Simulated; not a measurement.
# Si, 96 atoms: a single-point run on a GPU

Wanted: the ground state of Si in a cell of 96 atoms at the typed geometry; the run's time is noted too.

All numbers below are computed with an electronic-structure code early development (run time, single point, PBE, NC).

### Step 1. The cell

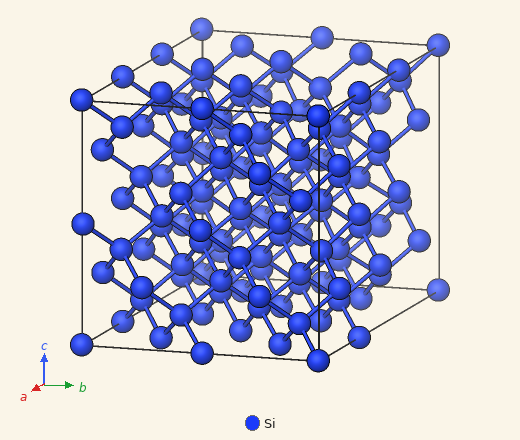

The cell, seen slightly off an axis (silicon blue).

It holds 96 Si; a = 16.293 Å, b = 10.862 Å, c = 10.862 Å, α = 90.00°, β = 90.00°, γ = 90.00°; 20.02 Å³ an atom; space group P1.

The atoms stand a little off the sites of a more symmetric structure (Fd-3m at a tolerance of 0.3 Å), so results at this geometry aren't those of that ideal crystal.

### Step 2. The calculation

input.yaml

```yaml
crystal:
  lattice:
    - [16.293000, 0.000000, 0.000000]
    - [0.000000, 10.862000, 0.000000]
    - [0.000000, 0.000000, 10.862000]
  atoms:
    - {symbol: Si, position: [0.999630, 0.996715, 0.002368]}
    - {symbol: Si, position: [0.998937, 0.250967, 0.252282]}
    - {symbol: Si, position: [0.165319, 0.000448, 0.251674]}
    - {symbol: Si, position: [0.164809, 0.251740, 0.998172]}
    - {symbol: Si, position: [0.085109, 0.123100, 0.128223]}
    - {symbol: Si, position: [0.080072, 0.376531, 0.375808]}
    - {symbol: Si, position: [0.250933, 0.124593, 0.373722]}
    - {symbol: Si, position: [0.248593, 0.376057, 0.119885]}
    - {symbol: Si, position: [0.002455, 0.003965, 0.496931]}
    - {symbol: Si, position: [0.002992, 0.248519, 0.746840]}
    - {symbol: Si, position: [0.165206, 0.996801, 0.744664]}
    - {symbol: Si, position: [0.165635, 0.248892, 0.500399]}
    - {symbol: Si, position: [0.083114, 0.124972, 0.631289]}
    - {symbol: Si, position: [0.079917, 0.376019, 0.877787]}
    - {symbol: Si, position: [0.249307, 0.124105, 0.873082]}
    - {symbol: Si, position: [0.252028, 0.373273, 0.626447]}
    - {symbol: Si, position: [0.999244, 0.505751, 0.000888]}
    - {symbol: Si, position: [0.999172, 0.748496, 0.248495]}
    - {symbol: Si, position: [0.167085, 0.502067, 0.244474]}
    - {symbol: Si, position: [0.163643, 0.752716, 0.998560]}
    - {symbol: Si, position: [0.079057, 0.621692, 0.123820]}
    - {symbol: Si, position: [0.084288, 0.879765, 0.374808]}
    - {symbol: Si, position: [0.248419, 0.624324, 0.374383]}
    - {symbol: Si, position: [0.246483, 0.875784, 0.128539]}
    - {symbol: Si, position: [0.999607, 0.498694, 0.502052]}
    - {symbol: Si, position: [0.999478, 0.748336, 0.750617]}
    - {symbol: Si, position: [0.171859, 0.499071, 0.752717]}
    - {symbol: Si, position: [0.167727, 0.747020, 0.493997]}
    - {symbol: Si, position: [0.084927, 0.627696, 0.626611]}
    - {symbol: Si, position: [0.081967, 0.877113, 0.873694]}
    - {symbol: Si, position: [0.250345, 0.624803, 0.875033]}
    - {symbol: Si, position: [0.252972, 0.872532, 0.621518]}
    - {symbol: Si, position: [0.330743, 0.997738, 0.996175]}
    - {symbol: Si, position: [0.334355, 0.250219, 0.251387]}
    - {symbol: Si, position: [0.496370, 0.003110, 0.248018]}
    - {symbol: Si, position: [0.499166, 0.253368, 0.000095]}
    - {symbol: Si, position: [0.416663, 0.125791, 0.123394]}
    - {symbol: Si, position: [0.418589, 0.376346, 0.373904]}
    - {symbol: Si, position: [0.584536, 0.122238, 0.377462]}
    - {symbol: Si, position: [0.583442, 0.372580, 0.122829]}
    - {symbol: Si, position: [0.333224, 0.000056, 0.500241]}
    - {symbol: Si, position: [0.330803, 0.246204, 0.752859]}
    - {symbol: Si, position: [0.501150, 0.001809, 0.753429]}
    - {symbol: Si, position: [0.497801, 0.252325, 0.502140]}
    - {symbol: Si, position: [0.416187, 0.126602, 0.619819]}
    - {symbol: Si, position: [0.416025, 0.374993, 0.876778]}
    - {symbol: Si, position: [0.582323, 0.124605, 0.875491]}
    - {symbol: Si, position: [0.581528, 0.376419, 0.620791]}
    - {symbol: Si, position: [0.336060, 0.503109, 0.000386]}
    - {symbol: Si, position: [0.335039, 0.743661, 0.252358]}
    - {symbol: Si, position: [0.499741, 0.501447, 0.251547]}
    - {symbol: Si, position: [0.499613, 0.752286, 0.005335]}
    - {symbol: Si, position: [0.419467, 0.622624, 0.127111]}
    - {symbol: Si, position: [0.416146, 0.876945, 0.372711]}
    - {symbol: Si, position: [0.583469, 0.624154, 0.372567]}
    - {symbol: Si, position: [0.584742, 0.873758, 0.122717]}
    - {symbol: Si, position: [0.330945, 0.497633, 0.497124]}
    - {symbol: Si, position: [0.331229, 0.748999, 0.751798]}
    - {symbol: Si, position: [0.502461, 0.502888, 0.757240]}
    - {symbol: Si, position: [0.497058, 0.755593, 0.496666]}
    - {symbol: Si, position: [0.416584, 0.626041, 0.622344]}
    - {symbol: Si, position: [0.419713, 0.877738, 0.876431]}
    - {symbol: Si, position: [0.584488, 0.629331, 0.873665]}
    - {symbol: Si, position: [0.583383, 0.873873, 0.626616]}
    - {symbol: Si, position: [0.667428, 0.001699, 0.001746]}
    - {symbol: Si, position: [0.668794, 0.254546, 0.251396]}
    - {symbol: Si, position: [0.833045, 0.002113, 0.249685]}
    - {symbol: Si, position: [0.834401, 0.248572, 0.999741]}
    - {symbol: Si, position: [0.748842, 0.123314, 0.122405]}
    - {symbol: Si, position: [0.748084, 0.372378, 0.374590]}
    - {symbol: Si, position: [0.911576, 0.119287, 0.374629]}
    - {symbol: Si, position: [0.916888, 0.375290, 0.124686]}
    - {symbol: Si, position: [0.665253, 0.000168, 0.504110]}
    - {symbol: Si, position: [0.666848, 0.249095, 0.751024]}
    - {symbol: Si, position: [0.831225, 0.998935, 0.750549]}
    - {symbol: Si, position: [0.835925, 0.252753, 0.498350]}
    - {symbol: Si, position: [0.751890, 0.122819, 0.626032]}
    - {symbol: Si, position: [0.752218, 0.375107, 0.874043]}
    - {symbol: Si, position: [0.917601, 0.126167, 0.876062]}
    - {symbol: Si, position: [0.916485, 0.373901, 0.621216]}
    - {symbol: Si, position: [0.667492, 0.500414, 0.996934]}
    - {symbol: Si, position: [0.666995, 0.751202, 0.245531]}
    - {symbol: Si, position: [0.833459, 0.501009, 0.248578]}
    - {symbol: Si, position: [0.835131, 0.751590, 0.006585]}
    - {symbol: Si, position: [0.750113, 0.620494, 0.125425]}
    - {symbol: Si, position: [0.746534, 0.881927, 0.370625]}
    - {symbol: Si, position: [0.917862, 0.622693, 0.375378]}
    - {symbol: Si, position: [0.917348, 0.875264, 0.122687]}
    - {symbol: Si, position: [0.668393, 0.499644, 0.495964]}
    - {symbol: Si, position: [0.669113, 0.745007, 0.753175]}
    - {symbol: Si, position: [0.834422, 0.501777, 0.752253]}
    - {symbol: Si, position: [0.836734, 0.750964, 0.502033]}
    - {symbol: Si, position: [0.750711, 0.626522, 0.626454]}
    - {symbol: Si, position: [0.748941, 0.874571, 0.871336]}
    - {symbol: Si, position: [0.919439, 0.628178, 0.878996]}
    - {symbol: Si, position: [0.914113, 0.879149, 0.623282]}
kpoints:
  mp_grid: {grid: [1, 1, 1], shift: [0, 0, 0]}
hamiltonian:
  xc: pbe
  dispersion: none
  pseudopotentials: {kind: nc}
magnetization:
  spin_polarized: false
scf:
  occupations:
    method: fixed
execution:
  configuration: device+cpu-analysis
output:
  forces: true
```

Started as:

```
$ dft run input --backend cuda --devices 2 --threads 11 --events-out ev
```

Output is read from the event file ev (JSON lines; wall_s counts from the launch). This is an excerpt: events on set-up of hardware, phases and memory, routine notices, empty fields, the tables of k points, levels and occupations and some bookkeeping fields are left out, and numbers are rounded. The stream was stored slimmed: long arrays are kept only as their count, sum of squares and largest size, and of events that repeat many times not all were kept.

ev:

```text
{"event":"step_started","wall_s":0.021,"data":{"kind":"scf"}}
{"event":"scf_started","wall_s":0.240,"data":{"index":0,"role":"production"}}
{"event":"scf_iter","wall_s":0.716,"data":{"iter":1,"output_side_evaluated":false,"harris_foulkes_ev":-11053.679003,"e_count_term_ev":0.0,"delta":0.0471,"dr2_ev":39.492202,"dr2_onsite_gated":false,"dr2_pauli_tau_gated":false,"ethr_ev":0.1,"mixer_reset":false}}
{"event":"scf_iter","wall_s":0.980,"data":{"iter":2,"output_side_evaluated":false,"harris_foulkes_ev":-11048.710213,"e_count_term_ev":0.0,"abs_delta_harris_foulkes_plus_count_term_ev":4.968791,"delta":0.02678,"dr2_ev":13.625728,"dr2_onsite_gated":false,"dr2_pauli_tau_gated":false,"band_drift_ev":0.196022,"ethr_ev":0.01028,"mixer_reset":false}}
{"event":"scf_iter","wall_s":1.387,"data":{"iter":3,"output_side_evaluated":false,"harris_foulkes_ev":-11045.856656,"e_count_term_ev":0.0,"abs_delta_harris_foulkes_plus_count_term_ev":2.853556,"delta":0.002059,"dr2_ev":0.100118,"dr2_onsite_gated":false,"dr2_pauli_tau_gated":false,"band_drift_ev":0.3216,"ethr_ev":2.835e-05,"mixer_reset":false,"period2_ratio":1.956115}}
{"event":"scf_iter","wall_s":1.601,"data":{"iter":4,"output_side_evaluated":false,"harris_foulkes_ev":-11045.96142,"e_count_term_ev":0.0,"abs_delta_harris_foulkes_plus_count_term_ev":0.104763,"delta":0.0005025,"dr2_ev":0.00403,"dr2_onsite_gated":false,"dr2_pauli_tau_gated":false,"band_drift_ev":0.0284,"ethr_ev":2.607e-05,"mixer_reset":false,"period2_ratio":0.996742}}
{"event":"scf_iter","wall_s":1.804,"data":{"iter":5,"output_side_evaluated":false,"harris_foulkes_ev":-11045.969783,"e_count_term_ev":0.0,"abs_delta_harris_foulkes_plus_count_term_ev":0.008363,"delta":9.459e-05,"dr2_ev":0.0002533,"dr2_onsite_gated":false,"dr2_pauli_tau_gated":false,"band_drift_ev":0.004746,"ethr_ev":1.049e-06,"mixer_reset":false,"period2_ratio":1.308078}}
{"event":"scf_iter","wall_s":2.016,"data":{"iter":6,"output_side_evaluated":false,"harris_foulkes_ev":-11045.970144,"e_count_term_ev":0.0,"abs_delta_harris_foulkes_plus_count_term_ev":0.000361,"delta":2.434e-05,"dr2_ev":9.75e-05,"dr2_onsite_gated":false,"dr2_pauli_tau_gated":false,"band_drift_ev":0.001421,"ethr_ev":6.596e-08,"mixer_reset":false,"period2_ratio":1.285447}}
{"event":"scf_iter","wall_s":2.206,"data":{"iter":7,"output_side_evaluated":false,"harris_foulkes_ev":-11045.97015,"e_count_term_ev":0.0,"abs_delta_harris_foulkes_plus_count_term_ev":6.095e-06,"delta":6.972e-06,"dr2_ev":8.477e-07,"dr2_onsite_gated":false,"dr2_pauli_tau_gated":false,"band_drift_ev":0.0006925,"ethr_ev":2.539e-08,"mixer_reset":false,"period2_ratio":1.072015}}
{"event":"scf_iter","wall_s":2.504,"data":{"iter":8,"output_side_evaluated":false,"harris_foulkes_ev":-11045.970153,"e_count_term_ev":0.0,"abs_delta_harris_foulkes_plus_count_term_ev":3.027e-06,"delta":2.576e-06,"dr2_ev":1.394e-06,"dr2_onsite_gated":false,"dr2_pauli_tau_gated":false,"band_drift_ev":2.691e-05,"ethr_ev":2.207e-10,"mixer_reset":false,"period2_ratio":1.382015}}
{"event":"scf_iter","wall_s":3.096,"data":{"iter":9,"free_energy_ev":-11045.970153,"output_side_evaluated":true,"harris_foulkes_ev":-11045.970153,"e_count_term_ev":0.0,"abs_delta_harris_foulkes_plus_count_term_ev":9.167e-08,"delta":4.534e-07,"dr2_ev":9.871e-09,"dr2_onsite_gated":false,"dr2_pauli_tau_gated":false,"band_drift_ev":5.766e-05,"ethr_ev":2.207e-10,"mixer_reset":false}}
{"event":"scf_done","wall_s":3.097,"data":{"n_iterations":9,"n_hpsi":8116,"n_hpsi_bands":0,"free_energy_ev":-11045.970153,"lagrangian_ev":-11045.970153,"components":{"e_band":455.781671,"e_kinetic":4022.596419,"e_local":-2851.980123,"e_nonlocal":2063.091309,"e_hartree":724.841891,"e_xc":-4041.266878,"e_vxc":-4227.610053,"e_exx":0.0,"e_hubbard":0.0,"e_vhub":0.0,"e_paw":0.0,"e_vpaw":0.0,"e_vtau":0.0,"e_constraint_dc":0.0,"e_ewald":-10963.252771,"e_disp":0.0,"e_smearing":0.0,"e_veff_alias":-5.457e-12,"e_penalty":0.0},"n_electrons":384.0,"fermi_energy_ev":6.302651,"magnetization_mub":0.0,"absolute_magnetization_mub":0.0,"n_hpsi_unsolved_levels":72,"missing_band_search":"none_missing","post_processed":false,"stopped_at_budget":false,"ns_held":false,"mixing_algorithm":"MSR1","scf_correction_max_component_ev_ang":0.0001946,"dielectric_reading":{"verdict":"not_negative","readings":[{"re":0.921502,"abs_im":0.0,"n_memories":4},{"re":0.908512,"abs_im":0.0,"n_memories":5},{"re":0.896189,"abs_im":0.0,"n_memories":6},{"re":0.873489,"abs_im":0.0,"n_memories":7}],"read_at":"this_close"}}}
{"event":"finished","wall_s":3.098,"data":{"n_iterations":9,"converged":true,"free_energy_ev":-11045.970153,"memory":{"peak_rss_gib":1.723572},"forces_ev_ang":{"n":96,"first":[[0.310263,0.786229,-0.302637],[-0.212633,-0.550468,-0.123324],[0.526175,0.206505,0.04588]]}}}
{"event":"device_alloc_peak","wall_s":3.118,"data":{"alloc_peak_gib":[3.281345]}}
{"event":"step_finished","wall_s":3.118,"data":{"kind":"scf"}}
```

It took 4.2 s on 1 × NVIDIA GB300 with 11 threads of Arm Neoverse V2 (Grace), host not shared; peak host memory 1.7 GiB. GPU memory at its peak: 3.3 GiB.

### Step 3. Derived from the events

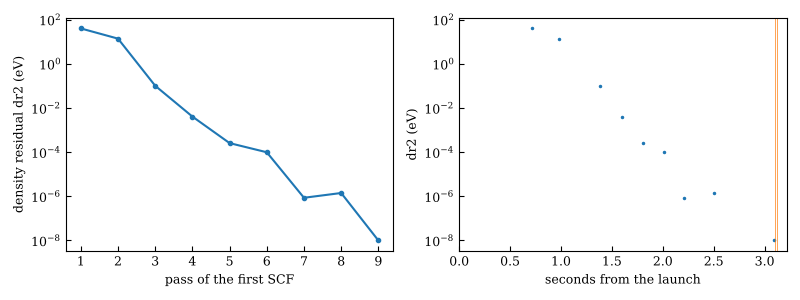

Density residual in the first SCF (left) and of all passes against time (right; orange lines mark finished steps).

Where the time went, from the events:

```csv
stage,seconds,share (%)
start-up,0.24,8
first SCF,2.9,92
all after it,0.021,1
```

### Step 4. Results

| quantity | value |
| --- | --- |
| time per pass of the first SCF | 0.32 s |
| free energy | -11045.9702 eV (-115.0622 eV/atom) |
| electrons solved for | 384 |
| SCF passes in all | 9 |
| largest force | 1.531 eV/Å |
| wall time | 4.2 s (1 × NVIDIA GB300 with 11 threads of Arm Neoverse V2 (Grace), host not shared) |

**Reading.** The largest share of the engine's clock (92 %) was the first SCF. Force components up to 1.29 eV/Å show that the atoms are not at rest in this geometry. The k sampling stands for a supercell only 11 Å thick at its thinnest, so the values belong to these settings.
